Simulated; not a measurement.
```sh
dft run in.yaml --threads 2 --pin off --events-out ev --progress --plain --max-ram 4352MiB
```

```yaml
crystal:
  periodic: [false, false, false]
  atoms:
    - {symbol: F, position_ang: [-0.659410, -0.193769, 2.853311]}
    - {symbol: Si, position_ang: [-0.259900, 0.259410, 1.384208]}
    - {symbol: C, position_ang: [-0.210021, -0.699748, -0.004666]}
    - {symbol: Al, position_ang: [0.320032, 0.211039, -1.591427]}
    - {symbol: H, position_ang: [0.066587, 1.692655, 1.444820]}
    - {symbol: H, position_ang: [0.419106, -0.538183, -2.985302]}
    - {symbol: H, position_ang: [0.661400, 1.759656, -1.465874]}
    - {symbol: H, position_ang: [-0.463470, -1.755381, 0.015527]}
basis:
  gaussian: {orbitals: def2-TZVPP}
hamiltonian: {xc: pbe0, dispersion: d4}
output: {orbitals: {seedname: orbitals}}
```

Describe the molecule in this file.

It has 8 atoms: 1 carbon, 4 hydrogen, 1 aluminium, 1 fluorine and 1 silicon (CH₄AlFSi). This geometry has Cs symmetry. All atoms lie on one plane. Coordination: 1 Si trigonal planar; 1 C trigonal planar; 1 Al trigonal planar.

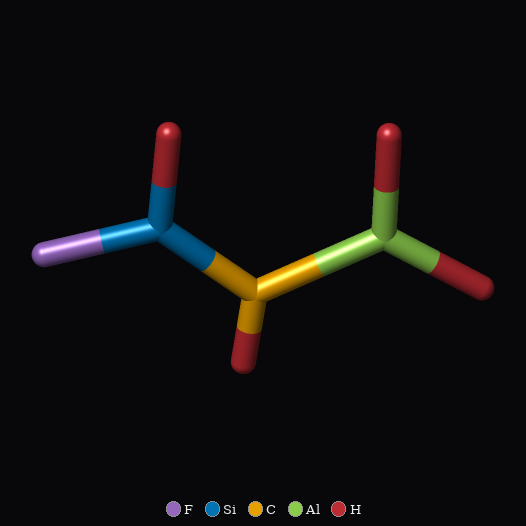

Cost: the PBE0-D4/def2-TZVPP run behind this (8 atoms in its input) needed 1.2 s of wall time on 2 threads of AMD EPYC 9R45. The host was shared, and the program was a development build.
